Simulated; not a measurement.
# Molecular dynamics, with input and output: SiNH₆Cl (part 1 of 4)

The run: molecular dynamics of SiNH₆Cl. Method and program: RHF/def2-SVP.

It belongs to a series of runs on one base structure; here: dynamics from the highest image of the converged band. Figures and captions count atoms from 1; the log counts them from 0 in places.

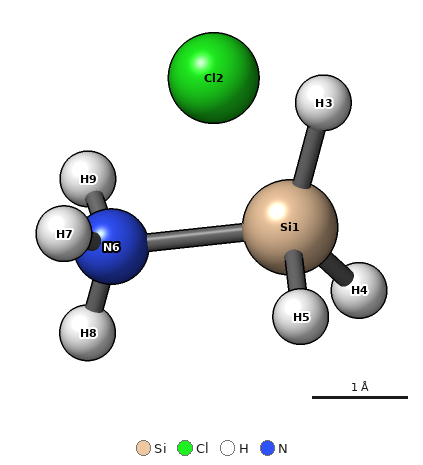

Fig. 1: The structure as given in the input (ball-and-stick view, seen at a tilt; atoms are numbered from 1 in the order of the input). Bond lengths as drawn: H–N 1.01 to 1.03 Å, H–Si 1.46 to 1.50 Å and N–Si 1.90 Å.

## Key numbers

| quantity | value |
| --- | --- |
| outcome | finished |
| mean temperature over the second half | 81 K |
| trajectory | 200 steps, 100 fs |
| ensemble | nve |
| temperature in the input | 100.0 K |
| time step | 0.5 fs |
| potential energy (last step) | −21935.1125 eV |
| mean-field energy (last step) | −21935.1125 eV |
| largest force (length of the vector) (last step) | 0.872 eV/Å |
| hardware | 1 thread of Arm Neoverse V1, 24 GiB of memory available, shared host |
| wall time | 3.3 min |
| peak memory | 0.13 GiB |

## Notes

So short a trajectory is not equilibrated.

## Input
```yaml
crystal:
  periodic: [false, false, false]
  atoms:
    - { symbol: Si, position_ang: [-0.286451, 0.088095, -0.098951] }
    - { symbol: Cl, position_ang: [0.285564, 0.674297, 2.526401] }
    - { symbol: H, position_ang: [0.721357, -0.939511, 0.152418] }
    - { symbol: H, position_ang: [0.006517, 1.513198, -0.233178] }
    - { symbol: H, position_ang: [-0.907523, -0.296027, -1.409315] }
    - { symbol: "N", position_ang: [-1.869321, -0.23389, 0.902741] }
    - { symbol: H, position_ang: [-2.279983, -1.140571, 0.731779] }
    - { symbol: H, position_ang: [-2.574058, 0.46885, 0.72761] }
    - { symbol: H, position_ang: [-1.546598, -0.134441, 1.875493] }
basis:
  gaussian: { orbitals: def2-SVP }
hamiltonian:
  xc: hf
md:
  timestep: 0.5
  n_steps: 200
  ensemble: nve
  temperature: 100.0
  initial_velocities: maxwell_boltzmann
  seed: 9795
```

Launch command:
```bash
dft run input.yaml --threads 1 --pin off --max-ram 2048MiB --backend cpu --events-out ev --progress --plain --runs-dir out
```

## The program's output
```
Engine: dft, aarch64-unknown-linux-gnu
Functional definition: HF
  exchange = exact_x
  correlation = 0
827 factors; integrals over basis functions are off by at most 5.9e-4 eV
mean field evaluation 1: about -21933.2181 eV, gradient 2.4e1 eV
mean field evaluation 2: about -21933.2552 eV, gradient 2.5e1 eV
mean field evaluation 4: about -21935.1032 eV, gradient 2.1e0 eV
mean field evaluation 8: about -21935.1234 eV, gradient 1.3e-1 eV
mean field -21935.12347186 eV, -806.1009194303 hartree, gradient 6.7e-5 eV, S^2 0.000000; 0 other end points of the search recorded, 0 dependent functions left out
the calculation of the forces begins
reference -21935.12347186 eV, -806.1009194303 hartree; 22, 22 occupied and 58, 58 virtual orbitals, 827 factors
md step     0: t =     0.00 fs  T =   100.0 K  F+E_penalty+E_count = -21935.12347186 eV  E_kin = 0.090482 eV  conserved = -21935.03298987 eV  (34 SCF iters)
these checks for a lower state are left out or cut short: starts, cluster_reference, orbital_swaps, neighbouring_geometries, increment
827 factors; integrals over basis functions are off by at most 6.2e-4 eV
mean field evaluation 16: about -21935.1205 eV, gradient 1.2e-3 eV
mean field -21935.12049425 eV, -806.1008100050 hartree, gradient 2.6e-5 eV, S^2 0.000000; 0 other end points of the search recorded, 0 dependent functions left out
the calculation of the forces begins
reference -21935.12049425 eV, -806.1008100050 hartree; 22, 22 occupied and 58, 58 virtual orbitals, 827 factors
md step     1: t =     0.50 fs  T =    96.8 K  F+E_penalty+E_count = -21935.12049425 eV  E_kin = 0.087564 eV  conserved = -21935.03293031 eV  (25 SCF iters)
[... from here on the SCF iterations and repeated set-up lines of each step are left out, up to the last step ...]
md step     2: t =     1.00 fs  T =    87.9 K  F+E_penalty+E_count = -21935.11231538 eV  E_kin = 0.079514 eV  conserved = -21935.03280161 eV  (24 SCF iters)
md step     3: t =     1.50 fs  T =    75.4 K  F+E_penalty+E_count = -21935.10091059 eV  E_kin = 0.068268 eV  conserved = -21935.03264309 eV  (24 SCF iters)
md step     4: t =     2.00 fs  T =    62.2 K  F+E_penalty+E_count = -21935.08874772 eV  E_kin = 0.056252 eV  conserved = -21935.03249549 eV  (24 SCF iters)
md step     5: t =     2.50 fs  T =    50.6 K  F+E_penalty+E_count = -21935.07814342 eV  E_kin = 0.045753 eV  conserved = -21935.03239084 eV  (24 SCF iters)
md step     6: t =     3.00 fs  T =    42.5 K  F+E_penalty+E_count = -21935.07075814 eV  E_kin = 0.038414 eV  conserved = -21935.03234401 eV  (25 SCF iters)
md step     7: t =     3.50 fs  T =    38.7 K  F+E_penalty+E_count = -21935.06734231 eV  E_kin = 0.034988 eV  conserved = -21935.03235422 eV  (25 SCF iters)
md step     8: t =     4.00 fs  T =    39.1 K  F+E_penalty+E_count = -21935.06775101 eV  E_kin = 0.035345 eV  conserved = -21935.03240574 eV  (25 SCF iters)
md step     9: t =     4.50 fs  T =    42.8 K  F+E_penalty+E_count = -21935.07118947 eV  E_kin = 0.038714 eV  conserved = -21935.03247544 eV  (25 SCF iters)
md step    10: t =     5.00 fs  T =    48.7 K  F+E_penalty+E_count = -21935.07657332 eV  E_kin = 0.044031 eV  conserved = -21935.03254205 eV  (25 SCF iters)
md step    11: t =     5.50 fs  T =    55.5 K  F+E_penalty+E_count = -21935.08285458 eV  E_kin = 0.050258 eV  conserved = -21935.03259683 eV  (25 SCF iters)
md step    12: t =     6.00 fs  T =    62.5 K  F+E_penalty+E_count = -21935.08917294 eV  E_kin = 0.056530 eV  conserved = -21935.03264308 eV  (25 SCF iters)
md step    13: t =     6.50 fs  T =    68.6 K  F+E_penalty+E_count = -21935.09480605 eV  E_kin = 0.062115 eV  conserved = -21935.03269134 eV  (24 SCF iters)
md step    14: t =     7.00 fs  T =    73.2 K  F+E_penalty+E_count = -21935.09901809 eV  E_kin = 0.066272 eV  conserved = -21935.03274564 eV  (24 SCF iters)
md step    15: t =     7.50 fs  T =    75.4 K  F+E_penalty+E_count = -21935.10100581 eV  E_kin = 0.068212 eV  conserved = -21935.03279414 eV  (24 SCF iters)
md step    16: t =     8.00 fs  T =    74.3 K  F+E_penalty+E_count = -21935.10008105 eV  E_kin = 0.067270 eV  conserved = -21935.03281148 eV  (25 SCF iters)
md step    17: t =     8.50 fs  T =    69.9 K  F+E_penalty+E_count = -21935.09604550 eV  E_kin = 0.063271 eV  conserved = -21935.03277475 eV  (25 SCF iters)
md step    18: t =     9.00 fs  T =    62.8 K  F+E_penalty+E_count = -21935.08952785 eV  E_kin = 0.056847 eV  conserved = -21935.03268058 eV  (25 SCF iters)
md step    19: t =     9.50 fs  T =    54.7 K  F+E_penalty+E_count = -21935.08202593 eV  E_kin = 0.049473 eV  conserved = -21935.03255245 eV  (24 SCF iters)
md step    20: t =    10.00 fs  T =    47.6 K  F+E_penalty+E_count = -21935.07554395 eV  E_kin = 0.043111 eV  conserved = -21935.03243288 eV  (25 SCF iters)
md step    21: t =    10.50 fs  T =    43.7 K  F+E_penalty+E_count = -21935.07194090 eV  E_kin = 0.039575 eV  conserved = -21935.03236541 eV  (25 SCF iters)
md step    22: t =    11.00 fs  T =    44.1 K  F+E_penalty+E_count = -21935.07226380 eV  E_kin = 0.039888 eV  conserved = -21935.03237551 eV  (25 SCF iters)
md step    23: t =    11.50 fs  T =    48.5 K  F+E_penalty+E_count = -21935.07635099 eV  E_kin = 0.043890 eV  conserved = -21935.03246088 eV  (25 SCF iters)
md step    24: t =    12.00 fs  T =    55.6 K  F+E_penalty+E_count = -21935.08286029 eV  E_kin = 0.050267 eV  conserved = -21935.03259369 eV  (24 SCF iters)
md step    25: t =    12.50 fs  T =    63.0 K  F+E_penalty+E_count = -21935.08969599 eV  E_kin = 0.056965 eV  conserved = -21935.03273129 eV  (25 SCF iters)
md step    26: t =    13.00 fs  T =    68.3 K  F+E_penalty+E_count = -21935.09466892 eV  E_kin = 0.061837 eV  conserved = -21935.03283148 eV  (24 SCF iters)
md step    27: t =    13.50 fs  T =    70.0 K  F+E_penalty+E_count = -21935.09616258 eV  E_kin = 0.063298 eV  conserved = -21935.03286467 eV  (35 SCF iters)
md step    28: t =    14.00 fs  T =    67.2 K  F+E_penalty+E_count = -21935.09360345 eV  E_kin = 0.060781 eV  conserved = -21935.03282261 eV  (24 SCF iters)
md step    29: t =    14.50 fs  T =    60.6 K  F+E_penalty+E_count = -21935.08759743 eV  E_kin = 0.054877 eV  conserved = -21935.03272080 eV  (24 SCF iters)
md step    30: t =    15.00 fs  T =    52.1 K  F+E_penalty+E_count = -21935.07969416 eV  E_kin = 0.047101 eV  conserved = -21935.03259281 eV  (25 SCF iters)
md step    31: t =    15.50 fs  T =    43.5 K  F+E_penalty+E_count = -21935.07186654 eV  E_kin = 0.039389 eV  conserved = -21935.03247769 eV  (24 SCF iters)
md step    32: t =    16.00 fs  T =    37.0 K  F+E_penalty+E_count = -21935.06590583 eV  E_kin = 0.033501 eV  conserved = -21935.03240481 eV  (24 SCF iters)
md step    33: t =    16.50 fs  T =    33.8 K  F+E_penalty+E_count = -21935.06296721 eV  E_kin = 0.030585 eV  conserved = -21935.03238223 eV  (25 SCF iters)
md step    34: t =    17.00 fs  T =    34.3 K  F+E_penalty+E_count = -21935.06341991 eV  E_kin = 0.031018 eV  conserved = -21935.03240180 eV  (24 SCF iters)
md step    35: t =    17.50 fs  T =    38.2 K  F+E_penalty+E_count = -21935.06696788 eV  E_kin = 0.034521 eV  conserved = -21935.03244717 eV  (25 SCF iters)
md step    36: t =    18.00 fs  T =    44.6 K  F+E_penalty+E_count = -21935.07289571 eV  E_kin = 0.040390 eV  conserved = -21935.03250541 eV  (24 SCF iters)
md step    37: t =    18.50 fs  T =    52.7 K  F+E_penalty+E_count = -21935.08027380 eV  E_kin = 0.047703 eV  conserved = -21935.03257032 eV  (24 SCF iters)
md step    38: t =    19.00 fs  T =    61.2 K  F+E_penalty+E_count = -21935.08806019 eV  E_kin = 0.055419 eV  conserved = -21935.03264169 eV  (24 SCF iters)
md step    39: t =    19.50 fs  T =    69.0 K  F+E_penalty+E_count = -21935.09512827 eV  E_kin = 0.062412 eV  conserved = -21935.03271670 eV  (24 SCF iters)
md step    40: t =    20.00 fs  T =    74.6 K  F+E_penalty+E_count = -21935.10031286 eV  E_kin = 0.067525 eV  conserved = -21935.03278768 eV  (24 SCF iters)
md step    41: t =    20.50 fs  T =    77.0 K  F+E_penalty+E_count = -21935.10253290 eV  E_kin = 0.069692 eV  conserved = -21935.03284063 eV  (24 SCF iters)
md step    42: t =    21.00 fs  T =    75.3 K  F+E_penalty+E_count = -21935.10100897 eV  E_kin = 0.068151 eV  conserved = -21935.03285828 eV  (24 SCF iters)
md step    43: t =    21.50 fs  T =    69.3 K  F+E_penalty+E_count = -21935.09553235 eV  E_kin = 0.062708 eV  conserved = -21935.03282476 eV  (24 SCF iters)
md step    44: t =    22.00 fs  T =    59.6 K  F+E_penalty+E_count = -21935.08670155 eV  E_kin = 0.053968 eV  conserved = -21935.03273387 eV  (25 SCF iters)
md step    45: t =    22.50 fs  T =    48.0 K  F+E_penalty+E_count = -21935.07600675 eV  E_kin = 0.043411 eV  conserved = -21935.03259599 eV  (25 SCF iters)
md step    46: t =    23.00 fs  T =    36.7 K  F+E_penalty+E_count = -21935.06565439 eV  E_kin = 0.033213 eV  conserved = -21935.03244127 eV  (24 SCF iters)
md step    47: t =    23.50 fs  T =    28.5 K  F+E_penalty+E_count = -21935.05808895 eV  E_kin = 0.025775 eV  conserved = -21935.03231444 eV  (24 SCF iters)
md step    48: t =    24.00 fs  T =    25.5 K  F+E_penalty+E_count = -21935.05529757 eV  E_kin = 0.023038 eV  conserved = -21935.03225988 eV  (25 SCF iters)
md step    49: t =    24.50 fs  T =    28.5 K  F+E_penalty+E_count = -21935.05812793 eV  E_kin = 0.025826 eV  conserved = -21935.03230200 eV  (25 SCF iters)
md step    50: t =    25.00 fs  T =    37.0 K  F+E_penalty+E_count = -21935.06591728 eV  E_kin = 0.033486 eV  conserved = -21935.03243116 eV  (24 SCF iters)
md step    51: t =    25.50 fs  T =    48.7 K  F+E_penalty+E_count = -21935.07664278 eV  E_kin = 0.044038 eV  conserved = -21935.03260501 eV  (25 SCF iters)
md step    52: t =    26.00 fs  T =    60.6 K  F+E_penalty+E_count = -21935.08757114 eV  E_kin = 0.054805 eV  conserved = -21935.03276611 eV  (25 SCF iters)
md step    53: t =    26.50 fs  T =    69.9 K  F+E_penalty+E_count = -21935.09614141 eV  E_kin = 0.063274 eV  conserved = -21935.03286693 eV  (25 SCF iters)
md step    54: t =    27.00 fs  T =    75.0 K  F+E_penalty+E_count = -21935.10070958 eV  E_kin = 0.067823 eV  conserved = -21935.03288662 eV  (24 SCF iters)
md step    55: t =    27.50 fs  T =    75.2 K  F+E_penalty+E_count = -21935.10088656 eV  E_kin = 0.068052 eV  conserved = -21935.03283422 eV  (24 SCF iters)
md step    56: t =    28.00 fs  T =    71.5 K  F+E_penalty+E_count = -21935.09741509 eV  E_kin = 0.064676 eV  conserved = -21935.03273911 eV  (35 SCF iters)
md step    57: t =    28.50 fs  T =    65.3 K  F+E_penalty+E_count = -21935.09172887 eV  E_kin = 0.059094 eV  conserved = -21935.03263534 eV  (24 SCF iters)
md step    58: t =    29.00 fs  T =    58.4 K  F+E_penalty+E_count = -21935.08542374 eV  E_kin = 0.052874 eV  conserved = -21935.03254971 eV  (24 SCF iters)
md step    59: t =    29.50 fs  T =    52.3 K  F+E_penalty+E_count = -21935.07983408 eV  E_kin = 0.047339 eV  conserved = -21935.03249558 eV  (25 SCF iters)
md step    60: t =    30.00 fs  T =    47.9 K  F+E_penalty+E_count = -21935.07581462 eV  E_kin = 0.043341 eV  conserved = -21935.03247370 eV  (25 SCF iters)
md step    61: t =    30.50 fs  T =    45.6 K  F+E_penalty+E_count = -21935.07372529 eV  E_kin = 0.041251 eV  conserved = -21935.03247439 eV  (25 SCF iters)
md step    62: t =    31.00 fs  T =    45.4 K  F+E_penalty+E_count = -21935.07356363 eV  E_kin = 0.041077 eV  conserved = -21935.03248668 eV  (24 SCF iters)
md step    63: t =    31.50 fs  T =    47.1 K  F+E_penalty+E_count = -21935.07514024 eV  E_kin = 0.042638 eV  conserved = -21935.03250211 eV  (24 SCF iters)
md step    64: t =    32.00 fs  T =    50.5 K  F+E_penalty+E_count = -21935.07820904 eV  E_kin = 0.045690 eV  conserved = -21935.03251942 eV  (25 SCF iters)
md step    65: t =    32.50 fs  T =    55.2 K  F+E_penalty+E_count = -21935.08248239 eV  E_kin = 0.049936 eV  conserved = -21935.03254682 eV  (25 SCF iters)
md step    66: t =    33.00 fs  T =    60.7 K  F+E_penalty+E_count = -21935.08752129 eV  E_kin = 0.054928 eV  conserved = -21935.03259350 eV  (25 SCF iters)
md step    67: t =    33.50 fs  T =    66.2 K  F+E_penalty+E_count = -21935.09259736 eV  E_kin = 0.059936 eV  conserved = -21935.03266181 eV  (25 SCF iters)
md step    68: t =    34.00 fs  T =    70.7 K  F+E_penalty+E_count = -21935.09666717 eV  E_kin = 0.063928 eV  conserved = -21935.03273870 eV  (25 SCF iters)
md step    69: t =    34.50 fs  T =    72.7 K  F+E_penalty+E_count = -21935.09857820 eV  E_kin = 0.065781 eV  conserved = -21935.03279720 eV  (25 SCF iters)
md step    70: t =    35.00 fs  T =    71.5 K  F+E_penalty+E_count = -21935.09748571 eV  E_kin = 0.064679 eV  conserved = -21935.03280683 eV  (25 SCF iters)
md step    71: t =    35.50 fs  T =    66.9 K  F+E_penalty+E_count = -21935.09330995 eV  E_kin = 0.060559 eV  conserved = -21935.03275056 eV  (25 SCF iters)
md step    72: t =    36.00 fs  T =    60.1 K  F+E_penalty+E_count = -21935.08698723 eV  E_kin = 0.054351 eV  conserved = -21935.03263616 eV  (24 SCF iters)
md step    73: t =    36.50 fs  T =    52.9 K  F+E_penalty+E_count = -21935.08034140 eV  E_kin = 0.047845 eV  conserved = -21935.03249667 eV  (24 SCF iters)
md step    74: t =    37.00 fs  T =    47.7 K  F+E_penalty+E_count = -21935.07556808 eV  E_kin = 0.043189 eV  conserved = -21935.03237942 eV  (25 SCF iters)
md step    75: t =    37.50 fs  T =    46.6 K  F+E_penalty+E_count = -21935.07450168 eV  E_kin = 0.042174 eV  conserved = -21935.03232803 eV  (24 SCF iters)
md step    76: t =    38.00 fs  T =    50.4 K  F+E_penalty+E_count = -21935.07794212 eV  E_kin = 0.045577 eV  conserved = -21935.03236496 eV  (25 SCF iters)
md step    77: t =    38.50 fs  T =    58.4 K  F+E_penalty+E_count = -21935.08530785 eV  E_kin = 0.052826 eV  conserved = -21935.03248211 eV  (24 SCF iters)
md step    78: t =    39.00 fs  T =    68.7 K  F+E_penalty+E_count = -21935.09476058 eV  E_kin = 0.062117 eV  conserved = -21935.03264330 eV  (25 SCF iters)
md step    79: t =    39.50 fs  T =    78.4 K  F+E_penalty+E_count = -21935.10376428 eV  E_kin = 0.070967 eV  conserved = -21935.03279740 eV  (24 SCF iters)
md step    80: t =    40.00 fs  T =    85.1 K  F+E_penalty+E_count = -21935.10987738 eV  E_kin = 0.076980 eV  conserved = -21935.03289699 eV  (24 SCF iters)
md step    81: t =    40.50 fs  T =    86.8 K  F+E_penalty+E_count = -21935.11149425 eV  E_kin = 0.078580 eV  conserved = -21935.03291437 eV  (24 SCF iters)
md step    82: t =    41.00 fs  T =    83.4 K  F+E_penalty+E_count = -21935.10828228 eV  E_kin = 0.075432 eV  conserved = -21935.03285019 eV  (24 SCF iters)
md step    83: t =    41.50 fs  T =    75.7 K  F+E_penalty+E_count = -21935.10118294 eV  E_kin = 0.068452 eV  conserved = -21935.03273059 eV  (25 SCF iters)
md step    84: t =    42.00 fs  T =    65.7 K  F+E_penalty+E_count = -21935.09201714 eV  E_kin = 0.059423 eV  conserved = -21935.03259450 eV  (25 SCF iters)
md step    85: t =    42.50 fs  T =    55.7 K  F+E_penalty+E_count = -21935.08288687 eV  E_kin = 0.050409 eV  conserved = -21935.03247752 eV  (35 SCF iters)
md step    86: t =    43.00 fs  T =    47.8 K  F+E_penalty+E_count = -21935.07562101 eV  E_kin = 0.043221 eV  conserved = -21935.03240007 eV  (25 SCF iters)
md step    87: t =    43.50 fs  T =    43.2 K  F+E_penalty+E_count = -21935.07144774 eV  E_kin = 0.039082 eV  conserved = -21935.03236611 eV  (24 SCF iters)
md step    88: t =    44.00 fs  T =    42.6 K  F+E_penalty+E_count = -21935.07092273 eV  E_kin = 0.038555 eV  conserved = -21935.03236794 eV  (24 SCF iters)
md step    89: t =    44.50 fs  T =    46.0 K  F+E_penalty+E_count = -21935.07402540 eV  E_kin = 0.041628 eV  conserved = -21935.03239738 eV  (25 SCF iters)
md step    90: t =    45.00 fs  T =    52.9 K  F+E_penalty+E_count = -21935.08028720 eV  E_kin = 0.047838 eV  conserved = -21935.03244879 eV  (25 SCF iters)
md step    91: t =    45.50 fs  T =    62.3 K  F+E_penalty+E_count = -21935.08888526 eV  E_kin = 0.056367 eV  conserved = -21935.03251820 eV  (24 SCF iters)
md step    92: t =    46.00 fs  T =    73.1 K  F+E_penalty+E_count = -21935.09870660 eV  E_kin = 0.066104 eV  conserved = -21935.03260243 eV  (25 SCF iters)
md step    93: t =    46.50 fs  T =    83.7 K  F+E_penalty+E_count = -21935.10841961 eV  E_kin = 0.075726 eV  conserved = -21935.03269314 eV  (24 SCF iters)
md step    94: t =    47.00 fs  T =    92.6 K  F+E_penalty+E_count = -21935.11660388 eV  E_kin = 0.083826 eV  conserved = -21935.03277822 eV  (25 SCF iters)
md step    95: t =    47.50 fs  T =    98.5 K  F+E_penalty+E_count = -21935.12194430 eV  E_kin = 0.089102 eV  conserved = -21935.03284200 eV  (24 SCF iters)
md step    96: t =    48.00 fs  T =   100.1 K  F+E_penalty+E_count = -21935.12347879 eV  E_kin = 0.090611 eV  conserved = -21935.03286793 eV  (24 SCF iters)
md step    97: t =    48.50 fs  T =    97.3 K  F+E_penalty+E_count = -21935.12085851 eV  E_kin = 0.088016 eV  conserved = -21935.03284218 eV  (24 SCF iters)
md step    98: t =    49.00 fs  T =    90.4 K  F+E_penalty+E_count = -21935.11455361 eV  E_kin = 0.081793 eV  conserved = -21935.03276059 eV  (24 SCF iters)
md step    99: t =    49.50 fs  T =    81.0 K  F+E_penalty+E_count = -21935.10590424 eV  E_kin = 0.073269 eV  conserved = -21935.03263485 eV  (25 SCF iters)
md step   100: t =    50.00 fs  T =    71.2 K  F+E_penalty+E_count = -21935.09692154 eV  E_kin = 0.064426 eV  conserved = -21935.03249511 eV  (24 SCF iters)
md step   101: t =    50.50 fs  T =    63.5 K  F+E_penalty+E_count = -21935.08980990 eV  E_kin = 0.057427 eV  conserved = -21935.03238323 eV  (25 SCF iters)
md step   102: t =    51.00 fs  T =    59.7 K  F+E_penalty+E_count = -21935.08631933 eV  E_kin = 0.053982 eV  conserved = -21935.03233688 eV  (25 SCF iters)
```
